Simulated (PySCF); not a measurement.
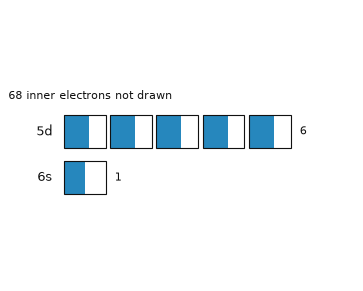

**Figure 1.** The outer shells of the nominal configuration: a box for each of the 2l + 1 orbitals, shaded by the share of the shell that is filled, with the electron count at the right.

**Atomic calculation for Os⁺**

- system: Os⁺, configuration 1s2 2s2 2p6 3s2 3p6 3d10 4s2 4p6 4d10 4f14 5s2 5p6 5d6 6s1, multiplicity 6.
- method: unrestricted HF, jorge-DZP-DKH, spin-free X2C-1e, Gaussian nucleus (PySCF)

Input:
```python
from pyscf import gto, scf, dft, mp, cc
import basis_set_exchange as bse
mol = gto.M(atom="Os 0 0 0", charge=1, spin=5, symmetry="D2h",
            basis=gto.basis.parse(bse.get_basis("jorge-DZP-DKH", elements=["Os"], fmt="nwchem", header=False)),
            nucmod="G")
mf = scf.UHF(mol).sfx2c1e()
mf.irrep_nelec = {'Ag': (12, 9), 'B1g': (3, 3), 'B2g': (3, 2), 'B3g': (3, 2), 'Au': (1, 1), 'B1u': (6, 6), 'B2u': (6, 6), 'B3u': (6, 6)}
mf.kernel()
```

The script is an equivalent of what the driver set up; the driver started from orbitals of its own, so the log can be shorter than this script's would be, and it computed the properties (radii, ⟨L²⟩, response) afterwards. It held the occupations shell by shell, which the script's counts by irreducible representation don't always enforce.

The run was one of a batch that the task file lists, launched with:
```bash
OMP_NUM_THREADS=1 python <driver script> TASK.json OUT
```

The program's output (extracts):
```
damping factor = 0
level_shift factor = 0
DIIS = <class 'pyscf.scf.diis.CDIIS'>
diis_start_cycle = 1
diis_space = 10
diis_damp = 0
SCF conv_tol = 1e-09
SCF conv_tol_grad = None
number electrons alpha = 40  beta = 35
cycle= 1 E= -17162.0827696075  delta_E= -0.00256  |g|= 0.0144  |ddm|= 0.0643
cycle= 2 E= -17162.0828357721  delta_E= -6.62e-05  |g|= 0.00267  |ddm|= 0.0113
cycle= 3 E= -17162.0828387175  delta_E= -2.95e-06  |g|= 0.000316  |ddm|= 0.00324
cycle= 4 E= -17162.0828387791  delta_E= -6.16e-08  |g|= 0.000106  |ddm|= 0.000413
cycle= 5 E= -17162.082838785  delta_E= -5.86e-09  |g|= 1.22e-05  |ddm|= 0.000152
cycle= 6 E= -17162.0828387851  delta_E= -1.16e-10  |g|= 1.1e-06  |ddm|= 2.44e-05
converged SCF energy = -17162.0828387851  <S^2> = 8.7545363  2S+1 = 6.0015119
```

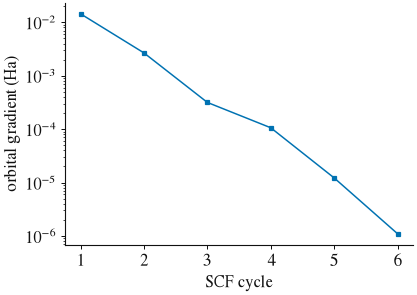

**Figure 2.** Convergence: orbital gradient against the SCF cycle. The residual falls at every step. It goes from 0.014 to 1.1×10⁻⁶ in 6 steps.

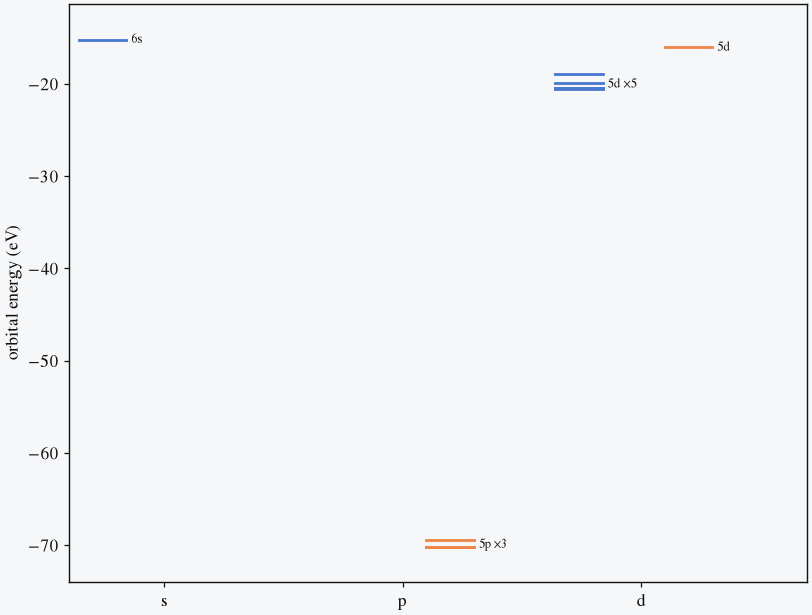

**Figure 3.** Orbital energies of the mean field, from the top down to −70.2 eV, by angular momentum, α spin at the left of each column and β at the right; ×n counts the orbitals under one label. The highest filled orbital is 6s α at −15.2 eV, the lowest empty one s β at −5.86 eV.

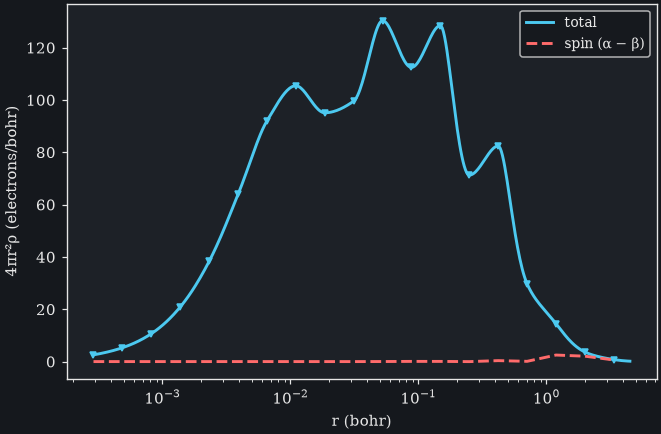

**Figure 4.** Spherically averaged radial density 4πr²ρ of the mean field and its spin part; markers are the stored points, which are sparse, and the line is a monotone interpolation between them. The largest stored value is 130 electrons/bohr at r = 0.052 bohr. Root-mean-square radii of the shells: 4d 0.548, 4f 0.593, 5s 1.11, 5p 1.25, 5d 1.92, 6s 3.19 bohr.

Key numbers:

- outcome: converged
- total energy: −17162.0828 hartree
- ⟨S²⟩: 8.755
- ⟨L²⟩: 6.01
- SCF iterations: 6
- hardware: 1 thread of Intel Xeon @ 2.90GHz, 7 GiB of memory available, shared host

Remarks:

Radii and densities are those of the two-component orbitals, without the picture-change correction, so the innermost s shells come out slightly too small (about 1 % for 1s near Z = 40, more for heavier atoms).

Run time: the PySCF run behind this took 0.36 s (wall time) on one thread of Intel Xeon Platinum 8375C. The machine was shared with other jobs. Work shared with other runs, such as the integrals, isn't counted.
